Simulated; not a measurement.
# LaLuS2F2 (built on the sites of a database entry of LaSF): phonon inputs changed

Which inputs matter for the phonons of LaLuS2F2 (built on the sites of a database entry of LaSF), and which break the run?

Program: an electronic-structure code. Level of theory: DFT PBEsol, scalar-relativistic, plane waves, PseudoDojo norm-conserving pseudopotentials. Results are calculated unless marked as measured.

The structure was built from a prototype and need not be the compound's stable phase.

### Step 1. The structure

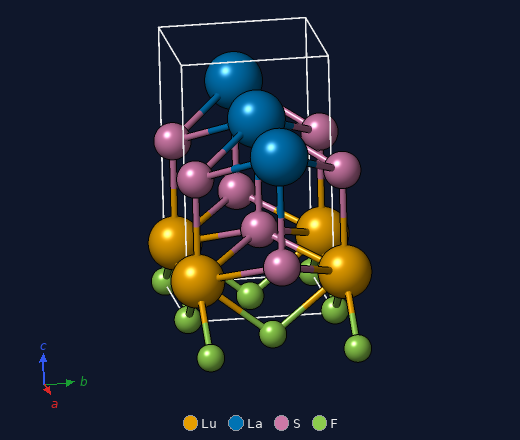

The starting structure, seen slightly off an axis (lutetium orange, lanthanum blue, sulfur pink, fluorine green). 2×1×1 cells are drawn. Some periodic images of atoms are drawn too.

### Step 2. Linear response at the zone centre

The cell comes from relaxations at this level that are not shown. The zone centre is the only wavevector solved here; it holds the modes that light can see, as far as symmetry allows. The response to a homogeneous field gives the Born charges and the dielectric tensor.

File input.yaml:

```yaml
crystal:
  lattice:
    - [3.8308766259, 0.0, 0.0]
    - [0.0, 3.8308766259, 0.0]
    - [0.0, 0.0, 6.8520295167]
  atoms:
    - { symbol: Lu, position: [0.5, 0.0, 0.2338676095] }
    - { symbol: La, position: [0.0, 0.5, 0.7734951932] }
    - { symbol: S, position: [0.5, 0.0, 0.6303512932] }
    - { symbol: S, position: [0.0, 0.5, 0.3438326301] }
    - { symbol: F, position: [0.0, 0.0, 0.009226637] }
    - { symbol: F, position: [0.5, 0.5, 0.009226637] }
kpoints:
  mp_grid: { grid: [8, 8, 4] }
hamiltonian:
  xc: pbesol
  pseudopotentials: { kind: nc, accuracy: standard }
scf:
  occupations: { method: fixed }
output:
  eigenvalues: true
phonons:
  method: dfpt
  dielectric: true
  rigid_motions: translations
```

Command:

```sh
> dft run input.yaml --threads 8 --pin off --max-ram 14336MiB --backend cpu --events-out ev --progress --plain --runs-dir out
```

Numbers of over 12 decimals in the logs are rounded to 6 here.

Log:

```text
Engine: dft, x86_64-unknown-linux-gnu
Pseudopotentials: kind: nc
Pseudopotential: Lu, nc, valence charge 25, recommended cutoff 1360.569312 eV (normal), Lu.nc.paw (PseudoDojo's, or run here from an input of PseudoDojo's; its table is named by hamiltonian.pseudopotentials.accuracy)
Pseudopotential: La, nc, valence charge 11, recommended cutoff 1496.626244 eV (normal), La.nc.paw (PseudoDojo's, or run here from an input of PseudoDojo's; its table is named by hamiltonian.pseudopotentials.accuracy)
Pseudopotential: S, nc, valence charge 6, recommended cutoff 707.496042 eV (normal), S.nc.paw (PseudoDojo's, or run here from an input of PseudoDojo's; its table is named by hamiltonian.pseudopotentials.accuracy)
Pseudopotential: F, nc, valence charge 7, recommended cutoff 1142.878222 eV (normal), F.nc.paw (PseudoDojo's, or run here from an input of PseudoDojo's; its table is named by hamiltonian.pseudopotentials.accuracy)
Functional definition: PBEsol
  exchange = pbesol_x
  correlation = pbesol_c
Crystal: 6 atoms, lattice volume = 100.558 Å³
Basis set: ecut = 1496.626244 eV, 13195 PW (Γ), exchange–correlation on 100×100×180 points (8 copies of the dense FFT grid, shifted against one another)
Bands: 38, of which v1, the nominal top of the filled ones, is band 31 counted from 1 (30 counted from 0)
Symmetry: 8 space group operations
k-points: 132 of 256 (irreducible under 1 space group operation, time reversal used)
Non-local potential: Lu, projectors of the file, l = 0: 2, l = 1: 2, l = 2: 2, l = 3: 2
Non-local potential: La, projectors of the file, l = 0: 2, l = 1: 2, l = 2: 2, l = 3: 2
Non-local potential: S, projectors of the file, l = 0: 2, l = 1: 2, l = 2: 2
Non-local potential: F, projectors of the file, l = 0: 2, l = 1: 2, l = 2: 1
Initial density: superposition of atomic densities (chi_scale 0.1, normalization cell, long waves kept (reshape's long-wave potential 0.77 eV rms))
Initial wavefunctions: pseudopotential atomic-orbital guess
Functional: x = pbesol(κ = 0.804, μ = 0.123457), c = pbesol(β = 0.046)
SCF iter   1: F=—  HF=-9655.913066 eV  |F-HF|=—  |Δ(HF+E_count)|=         —  Δρ=6.61e-1  dr2=7.94e2  ethr=3.10e-3  ⟨swp⟩=20.8  Hψ=60298  notcnv=4  defer=723
preconditioner: auto → Resta (q_TF=auto, 2.517 Å⁻¹)  ε∞=8.1  [insulator: Δε(μ)=0.002 eV  Ē_g=10.013 eV  n_scr=36 (ndim 8)  ℏωp=26.7 eV  f_vac=0.000  ε∞_Penn≈8.1]
SCF iter   2: F=—  HF=-9651.290968 eV  |F-HF|=—  |Δ(HF+E_count)|=    4.62e0  Δρ=3.84e-1  dr2=1.00e2  ethr=3.10e-3  ⟨swp⟩=9.1  Hψ=35731  notcnv=0  defer=600
SCF iter   3: F=—  HF=-9623.024326 eV  |F-HF|=—  |Δ(HF+E_count)|=    2.83e1  Δρ=1.79e-1  dr2=2.94e1  ethr=3.10e-3  ⟨swp⟩=4.7  Hψ=16255  notcnv=0  defer=563
SCF iter   4: F=—  HF=-9612.524147 eV  |F-HF|=—  |Δ(HF+E_count)|=    1.05e1  Δρ=5.82e-2  dr2=3.30e0  ethr=3.10e-3  ⟨swp⟩=6.9  Hψ=19889  notcnv=0  defer=599
SCF iter   5: F=—  HF=-9611.950760 eV  |F-HF|=—  |Δ(HF+E_count)|=   5.73e-1  Δρ=5.20e-2  dr2=2.00e0  ethr=3.10e-3  ⟨swp⟩=7.1  Hψ=13965  notcnv=0  defer=757
SCF iter   6: F=—  HF=-9611.444001 eV  |F-HF|=—  |Δ(HF+E_count)|=   5.07e-1  Δρ=1.09e-2  dr2=1.06e-1  ethr=3.10e-3  ⟨swp⟩=8.1  Hψ=16690  notcnv=0  defer=639
SCF iter   7: F=—  HF=-9611.433403 eV  |F-HF|=—  |Δ(HF+E_count)|=   1.06e-2  Δρ=3.86e-3  dr2=1.04e-2  ethr=1.71e-4  ⟨swp⟩=6.0  Hψ=13029  notcnv=0  defer=821
SCF iter   8: F=—  HF=-9611.433431 eV  |F-HF|=—  |Δ(HF+E_count)|=   2.78e-5  Δρ=1.22e-3  dr2=2.32e-3  ethr=1.68e-5  ⟨swp⟩=5.8  Hψ=12430  notcnv=0  defer=857
SCF iter   9: F=—  HF=-9611.433061 eV  |F-HF|=—  |Δ(HF+E_count)|=   3.70e-4  Δρ=4.02e-4  dr2=2.04e-4  ethr=3.74e-6  ⟨swp⟩=6.1  Hψ=12292  notcnv=0  defer=847
SCF iter  10: F=—  HF=-9611.433011 eV  |F-HF|=—  |Δ(HF+E_count)|=   4.91e-5  Δρ=1.12e-4  dr2=1.54e-5  ethr=3.29e-7  ⟨swp⟩=5.2  Hψ=11868  notcnv=0  defer=770
SCF iter  11: F=—  HF=-9611.433020 eV  |F-HF|=—  |Δ(HF+E_count)|=   8.22e-6  Δρ=7.66e-5  dr2=6.30e-6  ethr=2.48e-8  ⟨swp⟩=4.2  Hψ=10275  notcnv=0  defer=727
SCF iter  12: F=—  HF=-9611.433009 eV  |F-HF|=—  |Δ(HF+E_count)|=   1.04e-5  Δρ=1.47e-5  dr2=2.46e-7  ethr=1.02e-8  ⟨swp⟩=3.5  Hψ=9299  notcnv=0  defer=698
SCF iter  13: F=—  HF=-9611.432458 eV  |F-HF|=—  |Δ(HF+E_count)|=   5.51e-4  Δρ=6.07e-6  dr2=2.27e-8  ethr=3.96e-10  ⟨swp⟩=4.6  Hψ=12777  notcnv=0  defer=680
SCF iter  14: F=—  HF=-9611.432458 eV  |F-HF|=—  |Δ(HF+E_count)|=  6.68e-10  Δρ=1.49e-6  dr2=2.46e-9  ethr=3.66e-11  ⟨swp⟩=3.8  Hψ=10702  notcnv=0  defer=669
SCF iter  15: F=—  HF=-9611.432458 eV  |F-HF|=—  |Δ(HF+E_count)|=  2.18e-11  Δρ=4.47e-7  dr2=1.28e-10  ethr=3.96e-12  ⟨swp⟩=3.2  Hψ=9543  notcnv=0  defer=662
SCF iter  16: F=-9611.432458 eV  HF=-9611.432458 eV  |F-HF|=3.09e-11  |Δ(HF+E_count)|=  4.91e-11  Δρ=2.19e-7  dr2=3.76e-11  ethr=1.00e-12  ⟨swp⟩=36.2  Hψ=77229  notcnv=0
SCF 1 converged in 16 iterations: F = -9611.432458 eV  dr2 = 3.76e-11
DFPT response loops at Γ: preconditioner auto → Resta (q_TF=auto, 2.517 Å⁻¹)  ε∞=7.3 (no band partly filled); β = 1.00, the filter's whole step (`scf.mixing.beta` (0.50) is not read by the response loops at its default; to damp them type it under 1.00, their step now; it binds the ground state too); Broyden in place of MSR1
── the response to a field inside a basis, on 8×8×4 k-points: an SCF that follows is theirs, and a resumed run solves both again ──
Bands: 32, of which v1, the nominal top of the filled ones, is band 31 counted from 1 (30 counted from 0)
k-points: 20 of 256 (time reversal used)
Initial density: handed on by an earlier stage of this run
Initial wavefunctions: pseudopotential atomic-orbital guess (no wavefunctions were taken with the density)
Eigensolver: Dense (20 Hₖ)
SCF iter   1: F=—  HF=-9611.237656 eV  |F-HF|=—  |Δ(HF+E_count)|=         —  Δρ=8.34e-4  dr2=1.13e-4  ethr=1.00e-1
preconditioner: auto → Resta (q_TF=auto, 2.517 Å⁻¹)  ε∞=6.4  [insulator: Δε(μ)=1.481 eV  Ē_g=12.128 eV  n_scr=36 (ndim 8)  ℏωp=28.2 eV  f_vac=0.000  ε∞_Penn≈6.4]
SCF iter   2: F=—  HF=-9611.237669 eV  |F-HF|=—  |Δ(HF+E_count)|=   1.33e-5  Δρ=3.57e-4  dr2=2.05e-5  ethr=1.82e-7
SCF iter   3: F=—  HF=-9611.237683 eV  |F-HF|=—  |Δ(HF+E_count)|=   1.36e-5  Δρ=8.19e-5  dr2=1.64e-6  ethr=3.31e-8
SCF iter   4: F=—  HF=-9611.237684 eV  |F-HF|=—  |Δ(HF+E_count)|=   1.07e-6  Δρ=2.35e-5  dr2=3.66e-7  ethr=2.65e-9
SCF iter   5: F=-9611.237684 eV  HF=-9611.237684 eV  |F-HF|=1.32e-8  |Δ(HF+E_count)|=   5.18e-8  Δρ=9.86e-6  dr2=4.54e-8  ethr=5.90e-10
SCF 1 converged in 5 iterations: F = -9611.237684 eV  dr2 = 4.54e-8
DFPT response loops at Γ: preconditioner auto → Resta (q_TF=auto, 2.517 Å⁻¹)  ε∞=6.4 (no band partly filled); β = 1.00, the filter's whole step (`scf.mixing.beta` (0.50) is not read by the response loops at its default; to damp them type it under 1.00, their step now; it binds the ground state too); Broyden in place of MSR1
SCF converged after 16 iterations
Free energy (F): -9611.432458 eV
Harris-Foulkes:  -9611.432458 eV  (|F-HF|=3.09e-11)
Internal energy: -9611.432458 eV  (E = F + TS)
E sigma→0 (E₀):  -9611.432458 eV
Fermi energy:    11.306896 eV
--- Per-component energies (eV) ---
  E_band       = -7.744516
  E_kinetic    = 5515.935549
  E_local      = -9665.031373  (includes V_loc(G=0)·N_el)
  E_nonlocal   = -1429.314699
  E_hartree    = 3526.197474
  E_xc         = -1701.640071
  E_vxc        = -1481.728809  (∫ρ·V_xc dr)
  E_ewald      = -5857.579338
  E_smearing   = -0.000000  (= −TS)
  E_closure    = -0.000000  (closes the sum)
  Σ components = -9611.432458   (vs F -9611.432458, Δ=0.00e0)
--- Band table (eV; the first three rows and the last of 132) ---
  k-point 0: bands = [... 27 lower, 9.6470, 11.0929, 11.3069, 11.3069, 12.4230, 14.1558, 14.5876, 14.7683, ... 3 higher]
  k-point 1: bands = [... 27 lower, 9.7010, 10.6872, 11.2611, 11.2611, 12.6056, 13.9155, 14.7230, 14.7509, ... 3 higher]
  k-point 2: bands = [... 27 lower, 9.7586, 10.2720, 11.2111, 11.2111, 12.8976, 13.5633, 14.7357, 14.7898, ... 3 higher]
  k-point 131: bands = [... 27 lower, 9.3025, 10.3263, 10.4641, 10.4641, 14.6574, 14.6574, 14.7983, 14.8419, ... 3 higher]
--- Phonons (Γ-DFPT): 11 representative perturbations + reference, on 132 of 256 k-points (Σ response iterations 44) ---
  k mesh reduced under 1 symmetry operation, with k and −k counted as one. Each operation leaves every solved perturbation unchanged. A smaller set is not considered because the run solves the response to a homogeneous field
  ASR residual: 3.728e-4 → 0.000e0 eV/Å²; symmetrization residual: 2.339e-5 eV/Å²
  ASR residual per site (eV/Å²): 3.73e-4 2.92e-5 1.15e-5 1.59e-5 9.21e-5 9.21e-5
  Γ frequencies (cm⁻¹): 0.00 0.00 0.00 69.23 69.23 150.33 164.09 164.09 187.77 187.77 204.86 246.96 247.76 247.76 271.56 317.81 317.81 348.60
  ε∞ (high-frequency dielectric tensor):
        6.544121     0.000000     0.000000
        0.000000     6.544121     0.000000
        0.000000     0.000000     5.035944
  ε⁰ (static dielectric tensor: ions relaxed, cell fixed):
       23.089493     0.000000    -0.000000
        0.000000    23.089493     0.000000
       -0.000000     0.000000    16.207044
  ε⁰ − ε∞ (ionic part):
       16.545372     0.000000    -0.000000
        0.000000    16.545372     0.000000
       -0.000000     0.000000    11.171100
  softest optical mode at Γ: 69.23 cm⁻¹; the repairs (sum rule, projections) moved no ω² at Γ by more than (2.71 cm⁻¹)²
  Born effective charges Z* (e; rows j = field, columns β = displacement):
    site 0:
         4.09414    0.00000    0.00000
         0.00000    4.09414    0.00000
         0.00000    0.00000    3.81333
    site 1:
         4.15984    0.00000   -0.00000
         0.00000    4.15984    0.00000
        -0.00000    0.00000    4.03513
    site 2:
        -2.71234    0.00000    0.00000
         0.00000   -2.71234    0.00000
         0.00000    0.00000   -1.54157
    site 3:
        -2.75274    0.00000   -0.00000
         0.00000   -2.75274    0.00000
        -0.00000    0.00000   -1.44810
    site 4:
        -1.24403    0.00000   -0.00000
         0.00000   -1.54486    0.00000
         0.00000    0.00000   -2.42939
    site 5:
        -1.54486    0.00000   -0.00000
         0.00000   -1.24403    0.00000
        -0.00000    0.00000   -2.42939
  Z* charge neutrality: 1.531e-2 e pre-enforcement
  solved inside a basis spanned on kpoints, on 8×8×4 k-points, its susceptibility summed on 12×12×6: ε∞ is read to err by 3.3e-2, Z* by 4.3e-2 e (field_mesh: kpoints solves on kpoints); Z* is corrected for what the basis lacks
  optical modes at Γ without the LO–TO term, one row a degenerate level:
      ω (cm⁻¹)  modes    IR ((D/Å)²/amu)
         69.23      2             2.3248
        150.33      1             3.0642
        164.09      2             8.7641
        187.77      2            22.4856
        204.86      1            14.9711
        246.96      1             0.0000
        247.76      2             5.6483
        271.56      1             0.0579
        317.81      2             1.9947
        348.60      1             4.0817
  optical modes at Γ + LO–TO along q̂ = [1.0000, 0.0000, 0.0000]:
      ω (cm⁻¹)  modes    IR ((D/Å)²/amu)
         69.23      1             1.1624
         77.45      1             0.1156
        150.33      1             3.0642
        164.09      1             4.3820
        170.19      1             0.0709
        187.77      1            11.2428
        204.86      1            14.9711
        234.03      1             0.9463
        246.96      1             0.0000
        247.76      1             2.8242
        271.56      1             0.0579
        298.78      1             5.9442
        317.81      1             0.9973
        342.29      1            13.5317
        348.60      1             4.0817
  optical modes at Γ + LO–TO along q̂ = [0.0000, 1.0000, 0.0000]:
      ω (cm⁻¹)  modes    IR ((D/Å)²/amu)
         69.23      1             1.1624
         77.45      1             0.1156
        150.33      1             3.0642
        164.09      1             4.3820
        170.19      1             0.0709
        187.77      1            11.2428
        204.86      1            14.9711
        234.03      1             0.9463
        246.96      1             0.0000
        247.76      1             2.8242
        271.56      1             0.0579
        298.78      1             5.9442
        317.81      1             0.9973
        342.29      1            13.5317
        348.60      1             4.0817
  optical modes at Γ + LO–TO along q̂ = [0.0000, 0.0000, 1.0000]:
      ω (cm⁻¹)  modes    IR ((D/Å)²/amu)
         69.23      2             2.3248
        158.77      1             0.1119
        164.09      2             8.7641
        187.77      2            22.4856
        246.96      1             0.0000
        247.76      2             5.6483
        271.06      1             0.0703
        299.10      1             4.8902
        317.81      2             1.9947
        406.31      1            17.1025
```

It took 14 min on 8 threads of AMD EPYC 7R43, shared host; peak memory 11 GiB.

This step gave:

```
gap on the k-mesh                                       : 1.116 eV
volume per atom                                         : 16.76 Å³
sum-rule residual before enforcement                    : 3.73e-4 eV/Å²
miss of the charge sum rule                             : 0.01531 e
estimated error of the dielectric tensor                : 0.03339
estimated error of the Born charges                     : 0.04278 e
point group                                             : 4mm
highest optical mode at the zone centre (no LO-TO term) : 348.6 cm⁻¹
lowest optical zone-centre mode                         : 69.23 cm⁻¹
mean high-frequency dielectric constant                 : 6.041
largest Born charge (third of the trace)                : 4.118 e
mean static dielectric constant                         : 20.80
top of the zone-centre spectrum with the field          : 406.3 cm⁻¹
```

Without the LO-TO term. Patterns of degenerate modes are one choice out of their space. The modes at Γ (shares of kinetic energy by element, %):

```tsv
mode	frequency (cm⁻¹)	symmetry	Lu %	La %	S %	F %
1	0.0	acoustic	42	33	15	9
2	0.0	acoustic	42	33	15	9
3	0.0	acoustic	42	33	15	9
4	69.2	E	54	35	5	6
5	69.2	E	54	35	5	6
6	150.3	A1	58	26	9	7
7	164.1	E	0	13	2	85
8	164.1	E	0	13	2	85
9	187.8	E	4	8	86	2
10	187.8	E	4	8	86	2
11	204.9	A1	0	40	41	20
12	247.0	B1	0	0	0	100
13	247.8	E	0	9	89	2
14	247.8	E	0	9	89	2
15	271.6	A1	0	0	99	0
16	317.8	E	0	1	3	95
17	317.8	E	0	1	3	95
18	348.6	A1	0	0	36	64
```

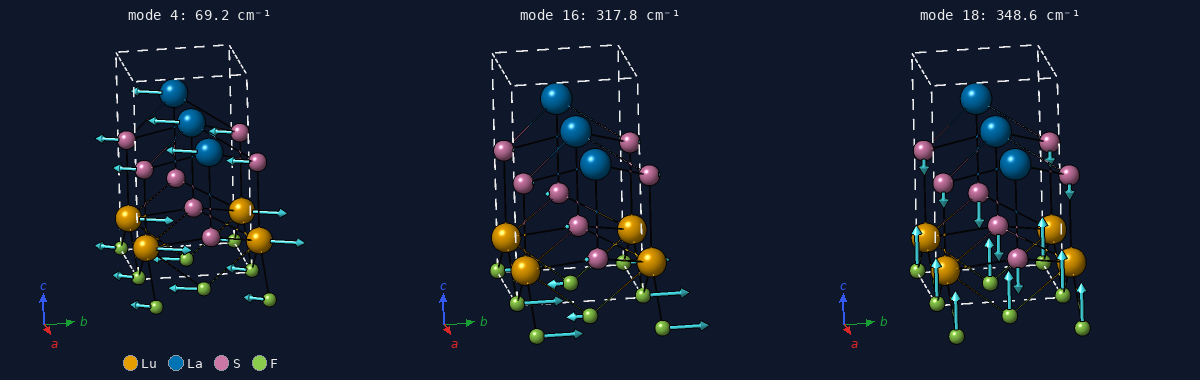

Displacement patterns of modes 4, 16 and 18 at Γ; arrows are exaggerated. 2×1×1 cells are drawn. Some periodic images of atoms are drawn too.

Before it was imposed, the acoustic sum rule was missed by 3.7e-4 eV/Å² and the charge sum rule by 0.015 e. Small misses are needed for a sound result but don't prove that mesh and cutoff are converged. The lowest optical mode is real, 69.2 cm⁻¹.

### Step 3. Test: a path without a q mesh

The change under test: a path without a q mesh. Against the base run the input also has no field response and a cap on SCF iterations.

input.yaml: that of step 2 with these lines changed.

```diff
@@ -19,2 +19,3 @@
   occupations: { method: fixed }
+  max_iter: 60
 output:
@@ -23,3 +24,2 @@
   method: dfpt
-  dielectric: true
-  rigid_motions: translations
+  qpath: { path: [[0, 0, 0], [0.5, 0, 0]], npoints: 10 }
```

Log:

```text
Error: invalid value for `phonons.qpath`: set with method: dfpt but no qmesh — the dispersion is interpolated from the force constants that qmesh's solves give; without qmesh the run has at most the zone centre's force constants, and it interpolates nothing from them; set qmesh ([4, 4, 4], say), the mesh of wave vectors that is solved, alongside qpath
```

It took 0.04 s on 8 threads; peak memory 0.042 GiB.

The program refused the input before any cycle.

The program's message: “Error: invalid value for `phonons.qpath`: set with method: dfpt but no qmesh — the dispersion is interpolated from the force constants that qmesh's solves give; without qmesh the run has at most the z …”

The fault put into the input: a path without a q mesh.

### Step 4. Outcome

| Quantity | Value |
| --- | --- |
| highest optical mode at the zone centre (no LO-TO term), base | 349 cm⁻¹ |
| lowest optical zone-centre mode, base | 69.2 cm⁻¹ |

In words: With a path without a q mesh the run was refused at the start: a path without a q mesh. Spin-orbit coupling is left out, which can matter for the heavy elements here. The starting cell was built on a prototype and not taken from a measurement, so the phase need not exist. These are harmonic frequencies at zero temperature: anharmonic shifts, linewidths and thermal expansion are left out.

[Logs are printed without paths, hosts, clocks, repeated set-up lines and the standing remarks that a program may print on its own settings, such as how far it seeks lower states.]

[Hosts, paths, dates, database ids (printed as entryN), source tags and the programs' standing remarks are cut or masked in the printed files.]
